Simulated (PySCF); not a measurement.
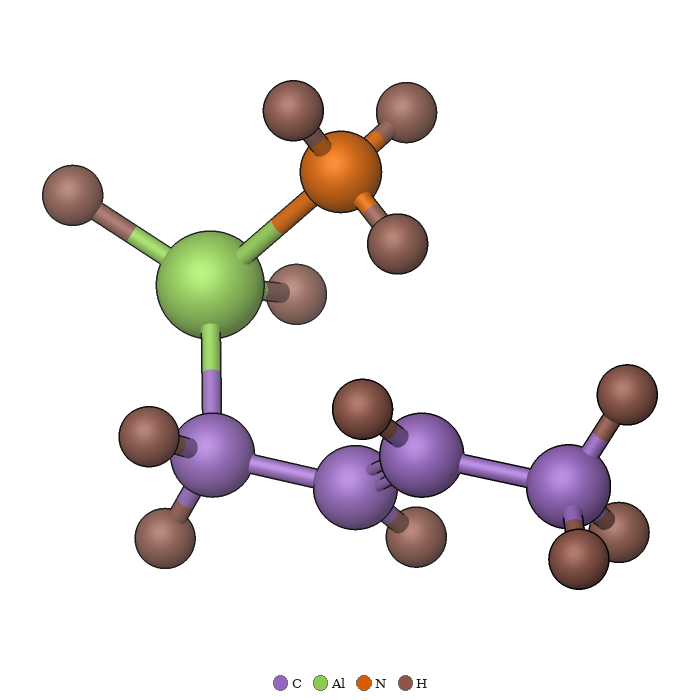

Rendered structure (ball-and-stick style). Multiple sticks mark multiple bonds (one Kekulé form).

The geometry was computed by an optimisation with PBE0-D3(BJ)/def2-SVP. No frequency run is at hand to confirm it as a minimum.

Description:

Formula C4H12AlN. As SMILES it reads `C/C=C/[CH2][AlH2-][NH3+]`. Among its groups: alkene. The point group is C1. Coordination: 2 C tetrahedral; 2 C trigonal planar; 1 Al tetrahedral; 1 N tetrahedral.

Cost: the PBE0-D3(BJ)/def2-SVP geometry optimisation behind this (18 atoms in its input) needed 2.3 min on one thread (processor not recorded).
